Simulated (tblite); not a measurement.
# Run report: C4H13Si2, geometry relaxation (part 1 of 3)

C4H13Si2, multiplicity 2, computed with GFN2-xTB geometry optimisation, gas phase (tblite 0.8.0).

It belongs to a series of runs on one base structure; here: H removed from sp3 C.

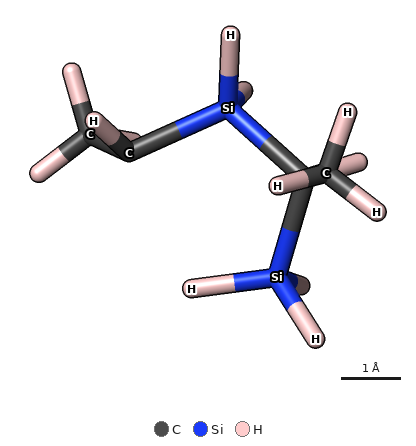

Figure 1. The input geometry (stick view, seen at a tilt).

The input
```
{"job": {"kind": "relax", "xc": "GFN2-xTB", "basis": "xTB"}, "charge": 0, "multiplicity": 2}
C      2.820200     0.139300    -0.226500
C      1.593600     0.094800     0.683400
Si     0.360600    -1.012100    -0.171000
C     -1.336900    -0.222300    -0.271400
C     -2.234900    -0.608400     0.887300
Si    -1.137000     1.607300    -0.474500
H      3.477000     1.007300     0.008000
H      2.469500     0.213000    -1.269500
H      3.382300    -0.819000    -0.149100
H      1.925300    -0.411600     1.642400
H      0.342400    -2.339900     0.433200
H      0.795000    -1.155900    -1.578300
H     -1.807600    -0.611900    -1.195500
H     -2.341600    -1.717800     0.842900
H     -1.857600    -0.305700     1.872900
H     -3.250900    -0.185700     0.702100
H     -0.953200     1.855600    -1.905900
H      0.071400     2.119100     0.194300
H     -2.327400     2.363100    -0.032100
```

The first line tells a small driver script what to run in tblite; the rest is the geometry in Å.

Hardware: 1 CPU thread, shared host.

Launch command:
```bash
OMP_NUM_THREADS=1 python <driver script> task.json out
```

Log
```
step      E/eV     max force
  0    -504.11075    2.869
  1    -504.31538    1.900
  2    -504.46857    1.049
  3    -504.54187    0.696
  4    -504.62261    0.866
  5    -504.66739    0.807
  6    -504.71125    0.589
  7    -504.75155    0.476
  8    -504.79520    0.573
  9    -504.82902    0.452
 10    -504.85198    0.266
 11    -504.86506    0.252
 12    -504.87649    0.285
 13    -504.88735    0.273
 14    -504.89460    0.170
 15    -504.90008    0.178
 16    -504.90532    0.177
 17    -504.91017    0.313
 18    -504.91466    0.186
 19    -504.91894    0.156
 20    -504.92280    0.160
 21    -504.92663    0.146
 22    -504.92982    0.117
 23    -504.93179    0.106
 24    -504.93362    0.109
 25    -504.93595    0.126
 26    -504.93857    0.129
 27    -504.94075    0.114
 28    -504.94242    0.084
 29    -504.94416    0.114
 30    -504.94647    0.126
 31    -504.94882    0.117
 32    -504.95042    0.076
 33    -504.95137    0.064
 34    -504.95222    0.068
 35    -504.95344    0.094
 36    -504.95507    0.105
 37    -504.95674    0.082
 38    -504.95808    0.078
 39    -504.95927    0.072
 40    -504.96064    0.093
 41    -504.96233    0.104
 42    -504.96422    0.103
 43    -504.96611    0.123
 44    -504.96800    0.099
 45    -504.96992    0.095
 46    -504.97183    0.095
 47    -504.97384    0.127
 48    -504.97610    0.138
 49    -504.97872    0.136
 50    -504.98166    0.144
 51    -504.98461    0.166
 52    -504.98735    0.134
 53    -504.98993    0.146
 54    -504.99252    0.137
 55    -504.99529    0.149
 56    -504.99697    0.227
 57    -504.99932    0.121
 58    -505.00101    0.081
 59    -505.00304    0.060
 60    -505.00426    0.100
 61    -505.00603    0.104
 62    -505.00699    0.069
 63    -505.00778    0.066
 64    -505.00854    0.063
 65    -505.00935    0.078
 66    -505.00993    0.050
 67    -505.01034    0.055
 68    -505.01077    0.052
 69    -505.01142    0.072
 70    -505.01209    0.064
 71    -505.01250    0.041
 72    -505.01275    0.035
 73    -505.01299    0.047
 74    -505.01327    0.052
 75    -505.01355    0.038
 76    -505.01378    0.037
 77    -505.01396    0.028
 78    -505.01414    0.033
 79    -505.01431    0.031
 80    -505.01444    0.025
 81    -505.01453    0.021
 82    -505.01463    0.023
 83    -505.01479    0.029
 84    -505.01504    0.046
 85    -505.01539    0.057
 86    -505.01573    0.048
 87    -505.01597    0.029
 88    -505.01613    0.023
 89    -505.01625    0.029
 90    -505.01639    0.030
 91    -505.01658    0.027
 92    -505.01684    0.034
 93    -505.01713    0.034
 94    -505.01736    0.032
 95    -505.01751    0.037
 96    -505.01762    0.027
 97    -505.01775    0.031
 98    -505.01795    0.030
 99    -505.01813    0.027
100    -505.01830    0.027
101    -505.01846    0.031
102    -505.01868    0.039
103    -505.01895    0.046
104    -505.01917    0.037
105    -505.01931    0.030
106    -505.01942    0.029
107    -505.01956    0.030
108    -505.01975    0.036
109    -505.01992    0.026
110    -505.02002    0.026
111    -505.02007    0.023
112    -505.02013    0.023
113    -505.02021    0.025
114    -505.02030    0.020
115    -505.02039    0.025
116    -505.02049    0.027
117    -505.02062    0.026
118    -505.02076    0.026
119    -505.02089    0.025
120    -505.02102    0.036
121    -505.02117    0.039
122    -505.02136    0.040
123    -505.02163    0.033
124    -505.02196    0.037
125    -505.02232    0.044
126    -505.02272    0.066
127    -505.02313    0.065
128    -505.02348    0.069
129    -505.02381    0.041
130    -505.02408    0.041
131    -505.02429    0.038
132    -505.02453    0.036
133    -505.02475    0.042
134    -505.02492    0.033
135    -505.02505    0.030
136    -505.02513    0.016
137    -505.02517    0.011
138    -505.02520    0.013
139    -505.02523    0.014
140    -505.02526    0.012
141    -505.02529    0.011
142    -505.02533    0.012
143    -505.02537    0.020
144    -505.02541    0.020
145    -505.02547    0.024
146    -505.02553    0.018
147    -505.02560    0.017
148    -505.02566    0.018
149    -505.02573    0.026
150    -505.02583    0.027
151    -505.02596    0.032
152    -505.02611    0.027
153    -505.02629    0.030
154    -505.02646    0.038
155    -505.02664    0.042
156    -505.02680    0.034
157    -505.02697    0.031
158    -505.02708    0.030
159    -505.02721    0.027
160    -505.02739    0.025
161    -505.02755    0.030
162    -505.02765    0.018
163    -505.02769    0.019
164    -505.02774    0.014
165    -505.02777    0.017
166    -505.02782    0.015
167    -505.02786    0.015
168    -505.02791    0.018
169    -505.02796    0.020
170    -505.02804    0.029
171    -505.02816    0.041
172    -505.02835    0.044
173    -505.02869    0.044
174    -505.02884    0.078
175    -505.02941    0.033
176    -505.02965    0.027
177    -505.02983    0.033
178    -505.02996    0.027
179    -505.03011    0.025
180    -505.03022    0.027
181    -505.03032    0.028
182    -505.03040    0.032
183    -505.03049    0.023
184    -505.03057    0.016
185    -505.03064    0.017
186    -505.03070    0.028
187    -505.03077    0.034
188    -505.03089    0.030
189    -505.03107    0.029
190    -505.03123    0.023
191    -505.03132    0.021
192    -505.03138    0.019
193    -505.03144    0.020
194    -505.03149    0.013
195    -505.03154    0.013
196    -505.03157    0.014
197    -505.03160    0.012
198    -505.03162    0.010
199    -505.03165    0.014
200    -505.03167    0.012
201    -505.03169    0.013
202    -505.03172    0.013
203    -505.03175    0.012
204    -505.03179    0.017
205    -505.03184    0.019
206    -505.03190    0.017
207    -505.03196    0.025
208    -505.03203    0.040
209    -505.03212    0.037
210    -505.03224    0.022
211    -505.03240    0.017
212    -505.03246    0.022
213    -505.03257    0.019
214    -505.03264    0.018
215    -505.03272    0.017
216    -505.03274    0.028
217    -505.03281    0.025
218    -505.03285    0.021
219    -505.03291    0.021
220    -505.03293    0.014
221    -505.03296    0.011
222    -505.03298    0.011
223    -505.03301    0.013
224    -505.03304    0.016
225    -505.03308    0.020
226    -505.03312    0.027
227    -505.03317    0.026
228    -505.03324    0.022
229    -505.03334    0.020
230    -505.03345    0.035
231    -505.03359    0.050
232    -505.03375    0.050
233    -505.03389    0.033
234    -505.03397    0.014
235    -505.03401    0.011
236    -505.03403    0.014
237    -505.03405    0.010
238    -505.03406    0.007
```

Trajectory as extended XYZ (Å, eV, eV/Å), 25 of the 239 frames kept, from step=0 to step=238
```
19
Properties=species:S:1:pos:R:3:forces:R:3 step=0 energy=-504.11075
C     2.8202    0.1393   -0.2265   -0.2670   0.5600   0.0040
C     1.5936    0.0948    0.6834    1.7220  -2.2900   0.1470
Si    0.3606   -1.0121   -0.1710   -0.0520  -0.0100  -0.3430
C    -1.3369   -0.2223   -0.2714   -0.4170  -0.6430  -0.1880
C    -2.2349   -0.6084    0.8873   -0.8890  -0.7530  -0.3200
Si   -1.1370    1.6073   -0.4745   -0.0130   1.4410  -0.3040
H     3.4770    1.0073    0.0080   -0.2750  -0.7400  -0.0970
H     2.4695    0.2130   -1.2695    0.4780   0.2750   0.4240
H     3.3823   -0.8190   -0.1491   -0.1730   0.7940   0.1270
H     1.9253   -0.4116    1.6424   -0.4480   1.2910  -0.4940
H     0.3424   -2.3399    0.4332   -0.0860  -0.2020   0.1010
H     0.7950   -1.1559   -1.5783   -0.0960  -0.1570   0.0820
H    -1.8076   -0.6119   -1.1955    0.0810   0.1100   0.3910
H    -2.3416   -1.7178    0.8429   -0.0380   0.6840   0.4560
H    -1.8576   -0.3057    1.8729   -0.1670  -0.0820  -0.4640
H    -3.2509   -0.1857    0.7021    0.6580  -0.2140   0.4820
H    -0.9532    1.8556   -1.9059    0.0000   0.0890  -0.0990
H     0.0714    2.1191    0.1943   -0.1800  -0.0090   0.0980
H    -2.3274    2.3631   -0.0321    0.1640  -0.1420  -0.0030
19
Properties=species:S:1:pos:R:3:forces:R:3 step=10 energy=-504.85198
C     2.9070    0.1244   -0.2258    0.0250   0.0310   0.0010
C     1.7400   -0.2291    0.6223   -0.0030  -0.1330  -0.2200
Si    0.3429   -1.1346   -0.2082   -0.0420   0.0500   0.0510
C    -1.3722   -0.2367   -0.2872    0.1210   0.1780   0.0090
C    -2.2796   -0.6224    0.8871    0.1680   0.0390  -0.1120
Si   -1.1588    1.6587   -0.5196   -0.0060  -0.1200   0.0580
H     3.4454    1.0020    0.1329    0.0280  -0.0670   0.1290
H     2.5865    0.3190   -1.2495    0.0870  -0.0780   0.0480
H     3.6145   -0.7211   -0.2535   -0.0860   0.2470   0.0080
H     1.8850   -0.1248    1.6934   -0.1360  -0.0330  -0.2260
H     0.2041   -2.4620    0.4409   -0.1060   0.1530  -0.1400
H     0.7455   -1.2617   -1.6295   -0.0510  -0.1190   0.1890
H    -1.8559   -0.5833   -1.2112    0.0190  -0.1020   0.1630
H    -2.3935   -1.7034    0.9266    0.0160  -0.0850   0.0550
H    -1.8503   -0.2938    1.8342   -0.0740   0.0160  -0.0790
H    -3.2809   -0.2002    0.7878    0.1170   0.1110   0.0000
H    -0.9531    1.9373   -1.9519   -0.0310  -0.0110   0.1490
H     0.0005    2.1551    0.2329   -0.0350  -0.0240  -0.0100
H    -2.3368    2.3857   -0.0290   -0.0140  -0.0530  -0.0740
19
Properties=species:S:1:pos:R:3:forces:R:3 step=20 energy=-504.92280
C     2.9424    0.1390   -0.2276   -0.0510   0.0360   0.0650
C     1.7556   -0.2823    0.5486   -0.0950  -0.0040   0.1290
Si    0.3362   -1.1606   -0.2361   -0.0730  -0.0920  -0.0840
C    -1.3539   -0.2306   -0.2778    0.1010  -0.0270  -0.0590
C    -2.2509   -0.6040    0.9019    0.0360  -0.0030  -0.0750
Si   -1.1688    1.6553   -0.4980    0.0070  -0.0080  -0.0220
H     3.4254    1.0045    0.2181    0.0470   0.1120   0.0220
H     2.6702    0.3598   -1.2563    0.0290   0.0080  -0.0530
H     3.6898   -0.6590   -0.2582    0.0190  -0.0630   0.0220
H     1.7929   -0.1034    1.6169    0.0330  -0.0390  -0.1120
H     0.0817   -2.4634    0.4092    0.0220   0.0400   0.0030
H     0.7219   -1.3817   -1.6375   -0.0110  -0.0440  -0.0290
H    -1.8474   -0.6200   -1.1783   -0.0190   0.0890   0.0520
H    -2.3796   -1.6861    0.9498   -0.0190   0.0460   0.0580
H    -1.8320   -0.2696    1.8498   -0.0120   0.0200  -0.0480
H    -3.2358   -0.1521    0.7771    0.0210  -0.0160   0.1060
H    -0.9579    1.9495   -1.9191    0.0250   0.0010   0.0140
H    -0.0184    2.1563    0.2668   -0.0900  -0.0100   0.0060
H    -2.3812    2.3578   -0.0568    0.0290  -0.0440   0.0020
19
Properties=species:S:1:pos:R:3:forces:R:3 step=30 energy=-504.94647
C     2.9397    0.1637   -0.2150   -0.0400  -0.0130   0.0230
C     1.7231   -0.2842    0.4969   -0.0580  -0.0280   0.1080
Si    0.3284   -1.1979   -0.2947   -0.1030  -0.0130  -0.0450
C    -1.3457   -0.2359   -0.3017    0.0060  -0.0920  -0.0030
C    -2.2123   -0.5836    0.9119   -0.0090  -0.0070  -0.0350
Si   -1.1645    1.6448   -0.5034   -0.0040   0.0900   0.0110
H     3.3927    1.0322    0.2605   -0.0190   0.0660   0.0010
H     2.7319    0.3824   -1.2586   -0.0110   0.0130  -0.0500
H     3.6905   -0.6305   -0.1963    0.0900  -0.0660  -0.0070
H     1.7453   -0.1517    1.5705   -0.0100  -0.0040  -0.0180
H     0.0589   -2.4677    0.4068    0.0410   0.0110  -0.0080
H     0.7012   -1.4940   -1.6866   -0.0160   0.0270   0.0110
H    -1.8840   -0.5893   -1.1896    0.0030  -0.0480   0.0480
H    -2.3607   -1.6632    0.9968    0.0390   0.1180   0.0030
H    -1.7617   -0.2272    1.8380    0.0170  -0.0360  -0.0600
H    -3.1957   -0.1175    0.8193    0.0560  -0.0410   0.0420
H    -0.9201    1.9609   -1.9129    0.0360   0.0100   0.0140
H    -0.0732    2.1672    0.3232    0.0070  -0.0100   0.0010
H    -2.4038    2.3006   -0.0725   -0.0250   0.0210  -0.0340
19
Properties=species:S:1:pos:R:3:forces:R:3 step=40 energy=-504.96064
C     2.9169    0.1647   -0.1967   -0.0090  -0.0080  -0.0110
C     1.6955   -0.3169    0.4834   -0.0250   0.0040   0.0230
Si    0.3120   -1.2172   -0.3395   -0.0650   0.0300  -0.0070
C    -1.3523   -0.2372   -0.3318   -0.0150  -0.0680   0.0500
C    -2.1644   -0.5631    0.9234    0.0070  -0.0120   0.0030
Si   -1.1741    1.6502   -0.5134    0.0230  -0.0180  -0.0210
H     3.3126    1.0626    0.2781    0.0130   0.0180  -0.0090
H     2.7384    0.3593   -1.2510   -0.0370   0.0120  -0.0310
H     3.7011   -0.5980   -0.1443    0.0460  -0.0010   0.0420
H     1.6895   -0.1972    1.5578    0.0180   0.0020   0.0110
H     0.0832   -2.4776    0.3916   -0.0450  -0.0170  -0.0460
H     0.6650   -1.5227   -1.7320    0.0110   0.0320   0.0000
H    -1.9256   -0.6119   -1.1882    0.0240   0.0510   0.0080
H    -2.3096   -1.6403    1.0233    0.0060   0.0790   0.0490
H    -1.6532   -0.1980    1.8134   -0.0320  -0.0630  -0.0010
H    -3.1499   -0.0930    0.8874    0.0770  -0.0350   0.0030
H    -0.8383    1.9931   -1.8944    0.0080   0.0040  -0.0540
H    -0.1166    2.1565    0.3666   -0.0250  -0.0110   0.0300
H    -2.4399    2.2958   -0.1411    0.0220   0.0010  -0.0370
19
Properties=species:S:1:pos:R:3:forces:R:3 step=50 energy=-504.98166
C     2.8674    0.1728   -0.1682   -0.0160  -0.0160  -0.0530
C     1.6532   -0.3609    0.4856    0.0200  -0.0340  -0.0070
Si    0.2902   -1.2327   -0.3997   -0.0220   0.0360   0.0110
C    -1.3533   -0.2354   -0.3346   -0.0310  -0.0980   0.0560
C    -2.0780   -0.5457    0.9786   -0.0010   0.0390  -0.0130
Si   -1.1555    1.6468   -0.5596   -0.0250  -0.1270   0.0510
H     3.1669    1.1343    0.2546    0.0010  -0.0410   0.0080
H     2.7137    0.2819   -1.2378    0.0130   0.0330  -0.0540
H     3.7096   -0.5158   -0.0317    0.0050   0.0440   0.0630
H     1.6340   -0.2768    1.5627    0.0140   0.0000   0.0290
H     0.0177   -2.5271    0.2500    0.0130  -0.0340  -0.0360
H     0.6414   -1.4568   -1.8052    0.0500   0.0170  -0.0340
H    -1.9763   -0.6175   -1.1507   -0.0080   0.0340   0.0140
H    -2.2350   -1.6203    1.1042   -0.0160   0.1330  -0.0540
H    -1.4931   -0.1980    1.8307   -0.0670   0.0130  -0.0480
H    -3.0507   -0.0513    1.0055    0.0460  -0.0490   0.0610
H    -0.6902    2.0023   -1.9013    0.0600  -0.0640   0.0120
H    -0.2188    2.1136    0.4652    0.0140   0.0800  -0.0280
H    -2.4530    2.2959   -0.3557   -0.0520   0.0340   0.0220
```

Time and hardware: the GFN2-xTB geometry optimisation behind this (19 atoms in its input) needed 1.8 s on one thread of Arm Neoverse V1, with a peak memory of 0.17 GiB. The machine was shared with other jobs.
